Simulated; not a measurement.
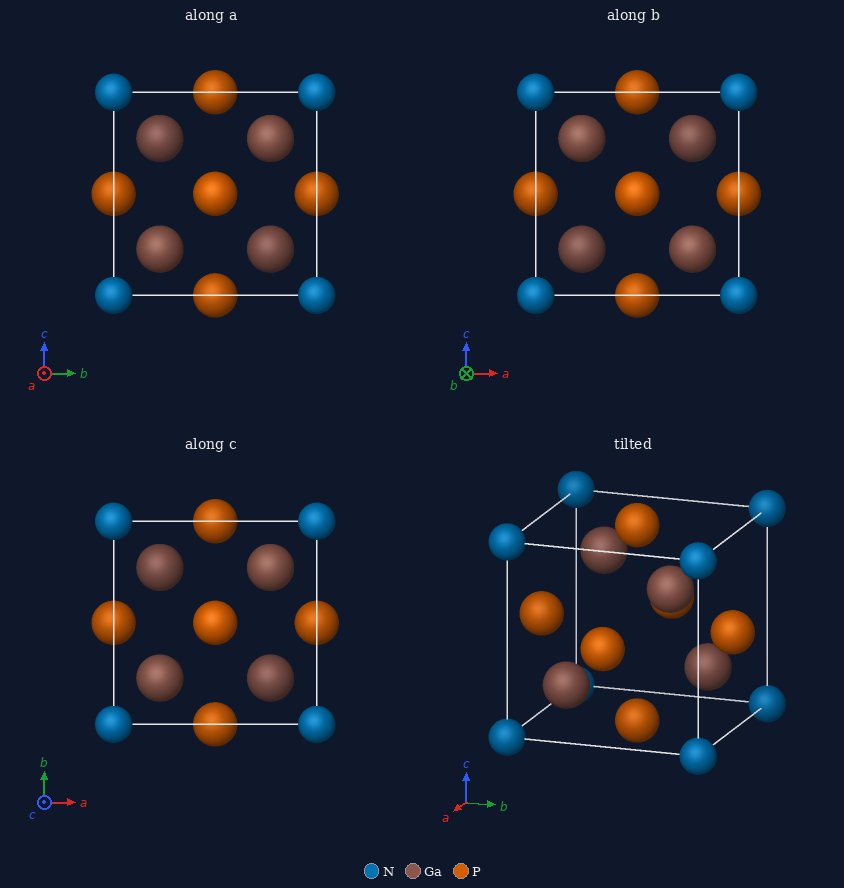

View along the a axis, along the b axis, along the c axis and slightly off an axis, drawn as a spheres-only model. The wireframe shows the conventional unit cell.

Lattice parameters: a = 5.2140 Å, b = 5.2140 Å, c = 5.2140 Å, α = 90.000°, β = 90.000°, γ = 90.000°.

### From the views, write a CIF with its space group and independent sites, with free fractional coordinates to two decimals.

```cif
data_structure
_symmetry_space_group_name_H-M 'P -4 3 m'
_symmetry_Int_Tables_number 215
_cell_length_a 5.2140
_cell_length_b 5.2140
_cell_length_c 5.2140
_cell_angle_alpha 90.000
_cell_angle_beta 90.000
_cell_angle_gamma 90.000
_cell_volume 141.74
loop_
_atom_site_label
_atom_site_type_symbol
_atom_site_symmetry_multiplicity
_atom_site_Wyckoff_symbol
_atom_site_fract_x
_atom_site_fract_y
_atom_site_fract_z
_atom_site_occupancy
N1 N 1 a 0.00 0.00 0.00 1
Ga1 Ga 4 e 0.77 0.77 0.77 1
P1 P 3 c 0.50 0.50 0.00 1
```

It goes back to a structure type filled with these elements by a generator (whether the compound takes this form wasn't checked). Earlier steps of the study may have refined or changed the cell and positions. The program was used for an electronic-structure calculation on it.
